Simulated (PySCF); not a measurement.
C4H5F3: geometry relaxation

System: C4H5F3, SMILES C=CCC(F)(F)F.
Method: PBE0-D3(BJ)/def2-SVP geometry optimisation, gas phase (PySCF 2.14.0).

It belongs to a series of runs on one base structure; here: H on C replaced by CH2CF3.

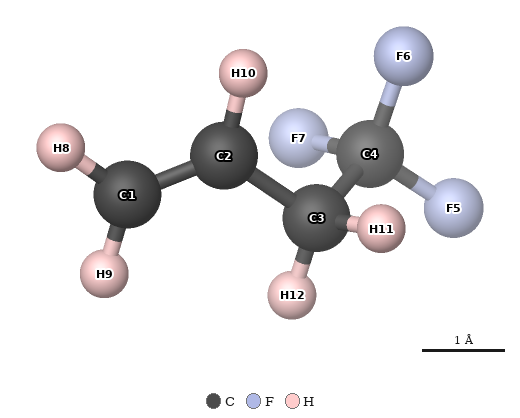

The starting structure (ball-and-stick view, seen at a tilt; atoms are numbered from 1 in the order of the input). Bond lengths as drawn: C–C 1.29 to 1.56 Å, C–F 1.32 to 1.34 Å and C–H 1.07 to 1.10 Å.

## Input
```
{"job": {"xc": "PBE0", "basis": "def2-SVP", "d3": "d3bj", "grid": 1, "shake": 0.01, "kind": "geom"}, "charge": 0, "multiplicity": 1}
C     -1.964540     0.192620     0.240880
C     -0.783040    -0.189910     0.576190
C      0.272630    -0.549110    -0.418440
C      1.573500     0.287790    -0.181880
F      2.521720    -0.049020    -1.043430
F      2.039950     0.135380     1.052610
F      1.330020     1.595830    -0.339170
H     -2.710560     0.474050     0.969910
H     -2.286860     0.315680    -0.774630
H     -0.492910    -0.273290     1.627270
H      0.574070    -1.598130    -0.291090
H     -0.034300    -0.370150    -1.427240
```

The first line tells a small driver script what to run in PySCF; the rest is the geometry in Å.

Launch command:
```bash
OMP_NUM_THREADS=1 python <driver script> task.json out
```

## Output
```
step   0  E = -454.14748742  max force = 0.053507
step   1  E = -454.15304279  max force = 0.006348
step   2  E = -454.15334016  max force = 0.002788
step   3  E = -454.15340455  max force = 0.001784
step   4  E = -454.15341507  max force = 0.001766
step   5  E = -454.15345051  max force = 0.000478
step   6  E = -454.15346408  max force = 0.000540
step   7  E = -454.15348212  max force = 0.000593
step   8  E = -454.15348759  max force = 0.000336
optimisation converged
```

## Trajectory as extended XYZ (Å, eV, eV/Å), 9 frames, from step=0 to step=8
```
12
Properties=species:S:1:pos:R:3:forces:R:3 step=0 energy=-12357.98259
C    -1.9645    0.1926    0.2409   -2.6590   1.0564  -0.1877
C    -0.7830   -0.1899    0.5762    2.7515  -0.9452   0.4397
C     0.2726   -0.5491   -0.4184    1.6695   0.6054   1.5372
C     1.5735    0.2878   -0.1819   -1.5645  -0.1512  -0.3068
F     2.5217   -0.0490   -1.0434    0.2828  -0.1679  -0.1125
F     2.0400    0.1354    1.0526    0.1998  -0.2376   0.2199
F     1.3300    1.5958   -0.3392    0.0176  -0.0783  -0.0901
H    -2.7106    0.4741    0.9699   -0.2961   0.0150   0.4604
H    -2.2869    0.3157   -0.7746   -0.0760  -0.0315  -0.8851
H    -0.4929   -0.2733    1.6273   -0.0070  -0.0114   0.0774
H     0.5741   -1.5981   -0.2911    0.0277  -0.1369  -0.1430
H    -0.0343   -0.3701   -1.4272   -0.3463   0.0833  -1.0094
12
Properties=species:S:1:pos:R:3:forces:R:3 step=1 energy=-12358.13376
C    -2.0158    0.3703    0.2456    0.3264  -0.0306   0.0338
C    -0.7903   -0.0439    0.5802   -0.2801   0.1525   0.0113
C     0.2468   -0.4885   -0.3946    0.1083  -0.0837  -0.3251
C     1.6192    0.1126   -0.1833    0.2699  -0.2581  -0.0087
F     2.5035   -0.3996   -1.0559   -0.2255   0.0811   0.0665
F     2.0941   -0.1556    1.0432   -0.1581   0.0437  -0.0478
F     1.6318    1.4332   -0.3365   -0.0874   0.1265   0.0153
H    -2.7443    0.6504    1.0075   -0.0512   0.0106   0.0457
H    -2.3279    0.4534   -0.7995   -0.0146  -0.0190  -0.0318
H    -0.5152   -0.1070    1.6383    0.0235  -0.0106   0.0328
H     0.3917   -1.5804   -0.3151    0.0039   0.0221  -0.0263
H    -0.0581   -0.2738   -1.4375    0.0848  -0.0345   0.2343
12
Properties=species:S:1:pos:R:3:forces:R:3 step=2 energy=-12358.14185
C    -1.9955    0.3805    0.2432    0.0319   0.0108   0.0277
C    -0.7810   -0.0507    0.5813   -0.0919   0.0180  -0.0180
C     0.2495   -0.5046   -0.4004   -0.0245  -0.1011  -0.0603
C     1.6061    0.1112   -0.1797    0.0443  -0.1433  -0.0259
F     2.4930   -0.3786   -1.0567   -0.0285   0.0969   0.1229
F     2.0639   -0.1558    1.0515    0.0492   0.0254  -0.0682
F     1.5846    1.4352   -0.3211    0.0336   0.0792   0.0035
H    -2.7252    0.6735    1.0019   -0.0026   0.0055  -0.0023
H    -2.3062    0.4545   -0.8039   -0.0036   0.0027   0.0006
H    -0.5022   -0.1136    1.6396    0.0106  -0.0079  -0.0177
H     0.3996   -1.5955   -0.3271   -0.0061   0.0102   0.0061
H    -0.0510   -0.2850   -1.4362   -0.0124   0.0036   0.0317
12
Properties=species:S:1:pos:R:3:forces:R:3 step=3 energy=-12358.14360
C    -1.9945    0.3870    0.2434   -0.0311   0.0150  -0.0733
C    -0.7842   -0.0612    0.5689    0.0542  -0.0341   0.0918
C     0.2525   -0.5209   -0.4068   -0.0475  -0.0033   0.0233
C     1.6020    0.1120   -0.1752    0.0279  -0.0054  -0.0092
F     2.5048   -0.3550   -1.0435   -0.0060   0.0034   0.0174
F     2.0584   -0.1471    1.0567    0.0193  -0.0257   0.0059
F     1.5623    1.4381   -0.3121   -0.0187   0.0429  -0.0069
H    -2.7142    0.6896    1.0087    0.0230  -0.0089  -0.0116
H    -2.3140    0.4664   -0.8009   -0.0035   0.0075   0.0035
H    -0.5007   -0.1250    1.6258    0.0020  -0.0126   0.0006
H     0.4069   -1.6106   -0.3315    0.0002   0.0073   0.0236
H    -0.0437   -0.3022   -1.4412   -0.0198   0.0138  -0.0652
12
Properties=species:S:1:pos:R:3:forces:R:3 step=4 energy=-12358.14389
C    -1.9845    0.3859    0.2345   -0.0727   0.0410   0.0525
C    -0.7837   -0.0723    0.5800    0.0506  -0.0239  -0.0787
C     0.2491   -0.5277   -0.4022    0.0723   0.0275   0.0908
C     1.5967    0.1160   -0.1736    0.0090   0.0390  -0.0134
F     2.5002   -0.3316   -1.0484    0.0101  -0.0361  -0.0575
F     2.0672   -0.1472    1.0516   -0.0255  -0.0276   0.0447
F     1.5419    1.4443   -0.2999   -0.0364  -0.0073   0.0023
H    -2.7103    0.6948    0.9909   -0.0113  -0.0032  -0.0143
H    -2.2885    0.4707   -0.8141    0.0102  -0.0006   0.0126
H    -0.5053   -0.1405    1.6380   -0.0181  -0.0140  -0.0115
H     0.4076   -1.6167   -0.3306    0.0216  -0.0001   0.0174
H    -0.0546   -0.3045   -1.4338   -0.0096   0.0054  -0.0448
12
Properties=species:S:1:pos:R:3:forces:R:3 step=5 energy=-12358.14485
C    -1.9874    0.3861    0.2351   -0.0011   0.0147   0.0032
C    -0.7850   -0.0739    0.5758    0.0083  -0.0030  -0.0205
C     0.2526   -0.5269   -0.4018    0.0050   0.0186   0.0062
C     1.5982    0.1182   -0.1726   -0.0246   0.0176  -0.0083
F     2.5016   -0.3318   -1.0475    0.0056   0.0029  -0.0134
F     2.0654   -0.1456    1.0544   -0.0031   0.0045   0.0050
F     1.5393    1.4460   -0.3010    0.0089  -0.0230   0.0130
H    -2.7148    0.6900    0.9917   -0.0014  -0.0027   0.0050
H    -2.2908    0.4779   -0.8127    0.0020  -0.0032  -0.0020
H    -0.5093   -0.1469    1.6339   -0.0112  -0.0163   0.0032
H     0.4145   -1.6153   -0.3264    0.0084   0.0005   0.0091
H    -0.0488   -0.3065   -1.4364    0.0032  -0.0107  -0.0004
12
Properties=species:S:1:pos:R:3:forces:R:3 step=6 energy=-12358.14522
C    -1.9870    0.3865    0.2315    0.0173   0.0021  -0.0025
C    -0.7871   -0.0801    0.5727   -0.0014   0.0007   0.0012
C     0.2555   -0.5291   -0.4011   -0.0185   0.0110  -0.0216
C     1.5970    0.1226   -0.1702   -0.0210   0.0278   0.0043
F     2.5029   -0.3213   -1.0456    0.0065   0.0027  -0.0011
F     2.0639   -0.1401    1.0573    0.0063  -0.0002  -0.0027
F     1.5310    1.4501   -0.2963    0.0117  -0.0152   0.0063
H    -2.7154    0.6857    0.9888   -0.0032  -0.0003   0.0014
H    -2.2869    0.4872   -0.8166    0.0007  -0.0010  -0.0032
H    -0.5177   -0.1622    1.6318   -0.0065  -0.0134   0.0039
H     0.4232   -1.6163   -0.3224    0.0038   0.0010   0.0029
H    -0.0438   -0.3119   -1.4373    0.0040  -0.0151   0.0111
12
Properties=species:S:1:pos:R:3:forces:R:3 step=7 energy=-12358.14571
C    -1.9840    0.3857    0.2230    0.0242  -0.0068  -0.0239
C    -0.7914   -0.0959    0.5696   -0.0225   0.0069   0.0299
C     0.2606   -0.5336   -0.3986   -0.0250   0.0031  -0.0305
C     1.5932    0.1343   -0.1641   -0.0102   0.0253   0.0165
F     2.5045   -0.2947   -1.0415    0.0099   0.0002   0.0032
F     2.0628   -0.1283    1.0626    0.0063   0.0009  -0.0080
F     1.5114    1.4612   -0.2842    0.0088  -0.0110   0.0004
H    -2.7216    0.6771    0.9745    0.0084  -0.0030   0.0075
H    -2.2686    0.5061   -0.8272   -0.0046   0.0026  -0.0075
H    -0.5367   -0.1994    1.6305    0.0018  -0.0080   0.0018
H     0.4417   -1.6184   -0.3153    0.0014   0.0020  -0.0055
H    -0.0362   -0.3229   -1.4370    0.0016  -0.0121   0.0161
12
Properties=species:S:1:pos:R:3:forces:R:3 step=8 energy=-12358.14586
C    -1.9804    0.3845    0.2104    0.0173  -0.0067   0.0079
C    -0.7971   -0.1137    0.5648   -0.0063  -0.0022   0.0100
C     0.2661   -0.5389   -0.3964   -0.0098  -0.0023  -0.0158
C     1.5886    0.1475   -0.1557   -0.0087   0.0074   0.0140
F     2.5080   -0.2660   -1.0324    0.0085  -0.0004   0.0034
F     2.0589   -0.1135    1.0710    0.0012   0.0058  -0.0084
F     1.4892    1.4732   -0.2715    0.0079  -0.0061  -0.0020
H    -2.7224    0.6657    0.9615   -0.0100   0.0051  -0.0099
H    -2.2514    0.5291   -0.8404   -0.0003   0.0000   0.0027
H    -0.5589   -0.2406    1.6271    0.0016  -0.0004  -0.0001
H     0.4623   -1.6206   -0.3090   -0.0009   0.0006  -0.0091
H    -0.0274   -0.3355   -1.4368   -0.0007  -0.0008   0.0072
```

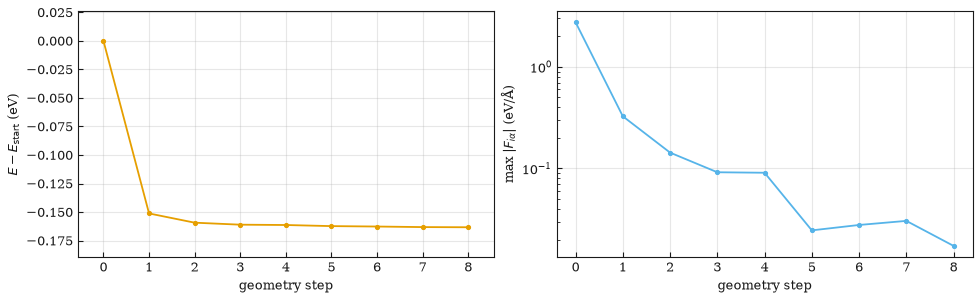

Progress of the relaxation, step by step (steps are counted from 0).

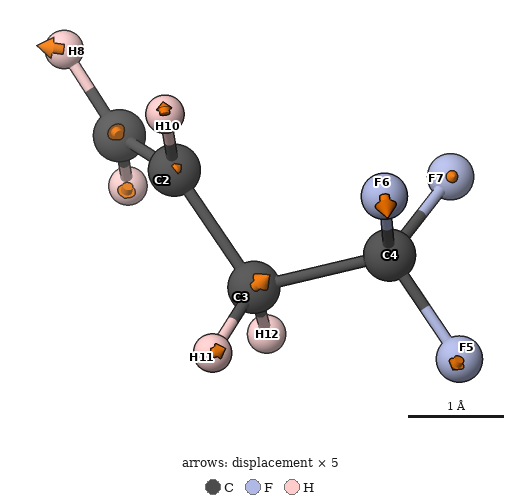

The starting structure with the displacements as orange arrows, magnified 5 times (ball-and-stick view, seen at a tilt). The two geometries are laid on each other by the best rigid fit. The atom that moves furthest after the best rigid fit is H8 (0.061 Å). Largest moves by element: H 0.061 Å, F 0.057 Å, C 0.053 Å. Distances before and after: C3–C4 1.565 → 1.509 Å, C1–C2 1.286 → 1.332 Å, C3–H12 1.070 → 1.100 Å, C1–H9 1.073 → 1.095 Å. Among the angles that change: H8–C1–H9 113.7° → 117.2°, H11–C3–H12 110.4° → 107.7°, C2–C1–H9 123.8° → 121.6°. The energy falls by 0.163 eV in 8 geometry steps. The largest force component goes from 2.8 to 0.017 eV/Å. (Atoms are counted from 1 in the order of the input.)

## Summary

- outcome: converged
- total energy: −454.153488 hartree
- dipole moment: 2.07 D
- point group: C1
- hardware: 1 CPU thread, shared host
- wall time: 85 s
- peak memory: 0.52 GiB

Hardware: one thread of Arm Neoverse N1. The machine was shared with other jobs.
